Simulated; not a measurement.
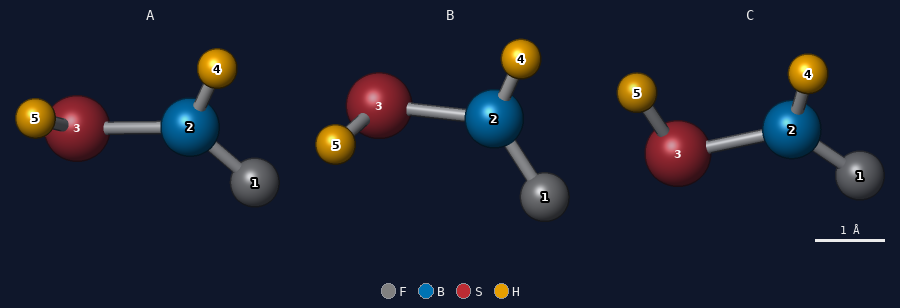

3 geometries from one relaxation of BH$_{2}$SF, in shuffled order. The picture is a ball-and-stick view, seen at a tilt.

The run was meant to prepare an end point of a later path (torsion) calculation, from a guessed geometry; whether the relaxed structure still is that end point isn't judged here.

Theory: RKS B3LYP-D4/def2-SVP. (no spin polarisation; force threshold 0.015 eV/Å; at most 40 steps)

### Order the frames from highest to lowest energy.

B, A, C. They are steps 0, 4, 10, at +0.792 eV, +0.341 eV relative to the last. After 10 geometry steps the energy has fallen by 0.792 eV. Largest force component: 3 eV/Å at the start, 0.013 eV/Å at the end. The largest move after the best rigid fit is that of H5, 0.77 Å. Largest moves by element: H 0.77 Å, S 0.72 Å, F 0.47 Å, B 0.16 Å. Some distances before and after: F1–B2 1.397 → 1.325 Å, B2–S3 1.858 → 1.803 Å, B2–H4 1.156 → 1.204 Å, S3–H5 1.389 → 1.351 Å. Bond angles that change, for instance: S3–B2–H4 117.0° → 122.7°, F1–B2–H4 123.9° → 119.3°. Among other motions, groups turn about B2–S3 by about 90°. The run took roughly 18 core-seconds on a shared host.
